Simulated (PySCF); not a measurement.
# Run report: C3H8NOPSi, excited-state calculation

System: C3H8NOPSi.
Method: TDA PBE0/ANO-RCC-VDZP, vertical, gas phase, core orbitals frozen in the response (PySCF 2.14.0).

The geometry comes from this level: GFN2-xTB. It belongs to a series of runs on one base structure; here: PBE0/ANO-RCC-VDZP; 1 states, TDA; grid level 4; level_shift 0.2.

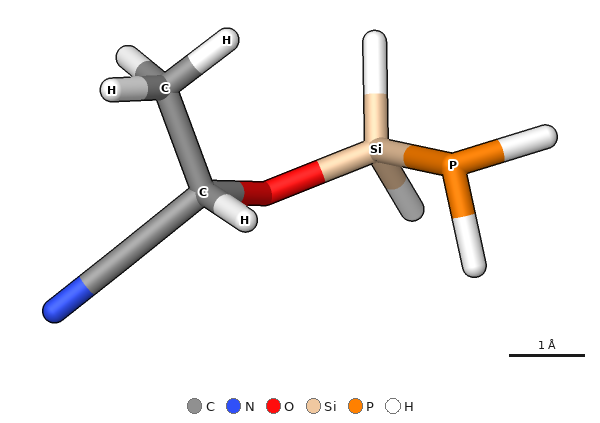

Figure 1. The structure as given in the input (stick view, seen on its broad side).

The input:
```
{"job": {"kind": "uv", "xc": "PBE0", "basis": "ANO-RCC-VDZP", "nstates": 1, "ntriplets": 5, "tda": true, "scf": {"level_shift": 0.2}, "grid": 4}, "charge": 0, "multiplicity": 1}
C     -1.773582     0.228080     0.579008
C     -0.817110    -0.709290    -0.160160
C     -1.577250    -1.681176    -0.930793
N     -2.181343    -2.436590    -1.537980
O      0.030425    -0.016795    -1.034346
Si     1.269067     0.959536    -0.647979
P      2.206524     0.177815     1.238845
H     -1.198074     0.884983     1.227558
H     -2.323894     0.829910    -0.140828
H     -2.475603    -0.346732     1.177930
H     -0.206908    -1.264890     0.575031
H      0.802558     2.315218    -0.337163
H      2.036513     0.877248    -1.881172
H      2.917023    -0.844214     0.633452
H      3.287242     1.034887     1.216685
```

The first line tells a small driver script what to run in PySCF; the rest is the geometry in Å.

Launched with:
```bash
OMP_NUM_THREADS=1 python <driver script> task.json out
```

Output:
```
final grid: 325616 points
cycle   1  E = -879.0314287623  dE =  8.975e-01  |g| = 8.262e-01  |ddm| = 5.187e+00
cycle   2  E = -878.9763384873  dE =  5.509e-02  |g| = 1.057e+00  |ddm| = 1.419e+00
cycle   3  E = -879.1795515746  dE = -2.032e-01  |g| = 2.163e-01  |ddm| = 5.437e-01
cycle   4  E = -879.1893976122  dE = -9.846e-03  |g| = 5.454e-02  |ddm| = 1.784e-01
cycle   5  E = -879.1900951663  dE = -6.976e-04  |g| = 1.570e-02  |ddm| = 6.419e-02
cycle   6  E = -879.1901448509  dE = -4.968e-05  |g| = 6.975e-03  |ddm| = 1.689e-02
cycle   7  E = -879.1901547811  dE = -9.930e-06  |g| = 2.079e-03  |ddm| = 6.776e-03
cycle   8  E = -879.1901558435  dE = -1.062e-06  |g| = 5.274e-04  |ddm| = 2.469e-03
cycle   9  E = -879.1901559334  dE = -8.986e-08  |g| = 1.112e-04  |ddm| = 9.015e-04
cycle  10  E = -879.1901559422  dE = -8.838e-09  |g| = 3.745e-05  |ddm| = 3.596e-04
cycle  11  E = -879.1901559437  dE = -1.479e-09  |g| = 1.654e-05  |ddm| = 1.566e-04
cycle  12  E = -879.1901559439  dE = -2.628e-10  |g| = 8.798e-06  |ddm| = 6.596e-05
level shift removed, Fock matrix diagonalised once more
converged SCF energy = -879.1901559439

Static polarisability (au): isotropic 86.876, principal 75.636 81.927 103.066

Singlet excitations
state   eV       nm        f      main configurations
  1   6.1934    200.2   0.02354   H->L 0.73, H->L+2 0.14

Triplet excitations (Tamm-Dancoff, eV): 5.4234 5.6415 6.2119 6.3346 6.4745
```

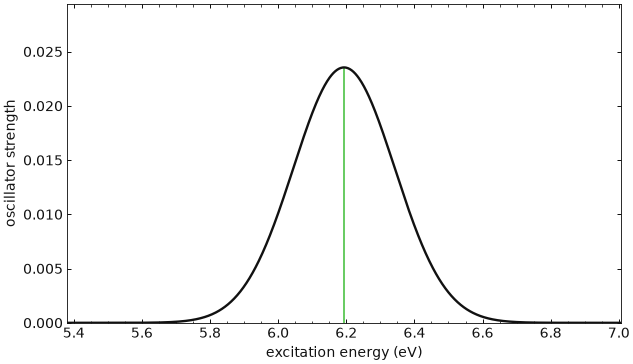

Figure 2. Computed excitations as sticks (degenerate states added up, dark ones marked on the axis), with a Gaussian envelope of 0.35 eV full width at half maximum, scaled to the tallest. Of the 1 states the lowest lies at 6.19 eV (f = 0.024); the strongest line is at 6.19 eV, or 200 nm (f = 0.024).

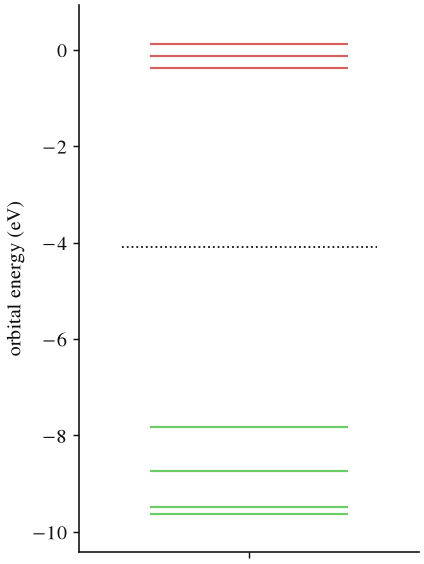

Figure 3. Orbital energies near the frontier; the dotted line parts filled from empty levels, and levels within 0.02 eV of each other stand side by side. Highest filled −7.82 eV, lowest empty −0.37 eV, 7.45 eV apart.

Key numbers:

```csv
quantity,value
outcome,converged
total energy,−879.190156 hartree
HOMO,−7.82 eV
LUMO,−0.37 eV
dipole moment,4.14 D
mean polarisability,86.88 a.u.
lowest singlet excitation,6.19 eV
hardware,"1 CPU thread, shared host"
wall time,41 s
peak memory,0.7 GiB
```

Settings chosen away from the usual ones: PBE0/ANO-RCC-VDZP; 1 states, TDA; grid level 4; level_shift 0.2.

Hardware: one thread of Intel Xeon 6975P-C. The machine was shared with other jobs.
